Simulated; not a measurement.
# C3H5ClSi: comparison of dispersion corrections from a Python script

Aim: a comparison of dispersion corrections, for C3H5ClSi, run from a script. SMILES: CC1=C(Cl)[SiH2]1.

Computed with an electronic-structure code through its Python package. The levels of theory stand in the script.

**1. Starting point**

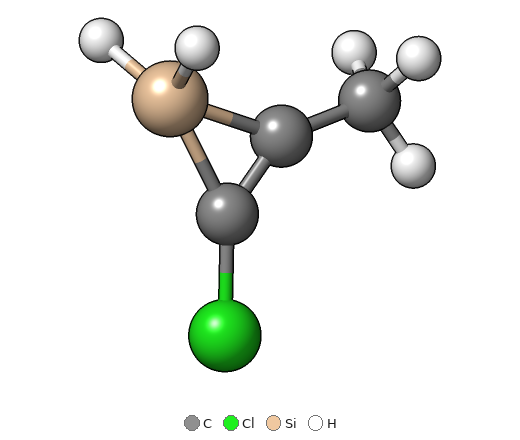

The structure that the script starts from, seen from a chosen angle (carbon grey, chlorine green, silicon light orange, hydrogen white).

The script reads c3h5clsi.xyz:

```xyz
10

C    -0.97270   -0.93320    0.60370
C    -0.07590   -0.07710   -0.12470
C     0.38000    0.28430   -1.29340
Cl    0.21220   -0.07480   -2.85010
Si    1.22230    1.11190    0.01470
H    -0.51300   -1.55850    1.27520
H    -1.67960   -0.26660    1.18280
H    -1.58400   -1.47260   -0.10380
H     0.68410    2.42030    0.58800
H     2.40970    0.51520    0.71060
```

**2. The code**

disp.py

```python
"""Dispersion corrections for C3H5ClSi."""

import dft as az

BASIS_SET = "def2-SVP"

molecule = az.Crystal.molecule_from_extxyz("c3h5clsi.xyz")

calculation = molecule.calculation().basis(gaussian=BASIS_SET)
for name in ["revpbe", "pbe0"]:
    for correction in ("d3bj", "d4"):
        data = calculation.functional(name, dispersion=correction).run().report
        print(f"{name:8s} {correction:5s} total {data['free_energy_ev']:.5f} eV, of which dispersion {1000 * data['dispersion']['energy']['ev']:.2f} meV")
```

**3. What the engine is handed**

The engine receives this input (first run):

```yaml
crystal:
  periodic: [false, false, false]
  atoms:
    - { symbol: C, position_ang: [-0.9727, -0.9332, 0.6037] }
    - { symbol: C, position_ang: [-0.0759, -0.0771, -0.1247] }
    - { symbol: C, position_ang: [0.38, 0.2843, -1.2934] }
    - { symbol: Cl, position_ang: [0.2122, -0.0748, -2.8501] }
    - { symbol: Si, position_ang: [1.2223, 1.1119, 0.0147] }
    - { symbol: H, position_ang: [-0.513, -1.5585, 1.2752] }
    - { symbol: H, position_ang: [-1.6796, -0.2666, 1.1828] }
    - { symbol: H, position_ang: [-1.584, -1.4726, -0.1038] }
    - { symbol: H, position_ang: [0.6841, 2.4203, 0.588] }
    - { symbol: H, position_ang: [2.4097, 0.5152, 0.7106] }
basis:
  gaussian:
    orbitals: def2-SVP
hamiltonian:
  xc: revpbe
  dispersion: d3bj
```

**4. The run**

Command:

```bash
$ python disp.py
```

Output:

```text
revpbe   d3bj  total -23577.16207 eV, of which dispersion -613.70 meV
revpbe   d4    total -23577.29523 eV, of which dispersion -746.87 meV
pbe0     d3bj  total -23570.35856 eV, of which dispersion -223.73 meV
pbe0     d4    total -23570.34832 eV, of which dispersion -213.49 meV
```

It took 14 s on 1 thread of Arm Neoverse V1, shared host; peak memory 0.26 GiB.

**5. What changed from run to run**

The engine's inputs for the other runs:

Run 2, against run 1:

```diff
@@ -19 +19 @@
-  dispersion: d3bj
+  dispersion: d4
```

Run 3, against run 1:

```diff
@@ -18 +18 @@
-  xc: revpbe
+  xc: pbe0
```

Run 4, against run 1:

```diff
@@ -18,2 +18,2 @@
-  xc: revpbe
-  dispersion: d3bj
+  xc: pbe0
+  dispersion: d4
```

**6. The engine's runs**

The 4 runs, in the order started:

```
run  functional  dispersion  energy (eV)  SCF cycles  CPU time (s)
  1      revpbe        d3bj  -23577.1621          18             3
  2      revpbe          d4  -23577.2952          18             3
  3        pbe0        d3bj  -23570.3586          18             4
  4        pbe0          d4  -23570.3483          18             4
```

Totals under unlike functionals or potentials can't be compared directly.

**7. What came out**

| quantity | value |
| --- | --- |
| dispersion energy | -746.87 to -213.49 meV |
| runs compared | 4 |

In words: The dispersion term depends on the functional it is damped for, so it isn't a property of the molecule alone. All 4 runs converged. The geometry is a force-field or estimated start, not a minimum of this method, and the basis set is short of its limit. D4 holds the three-body term, and d3bj doesn't.
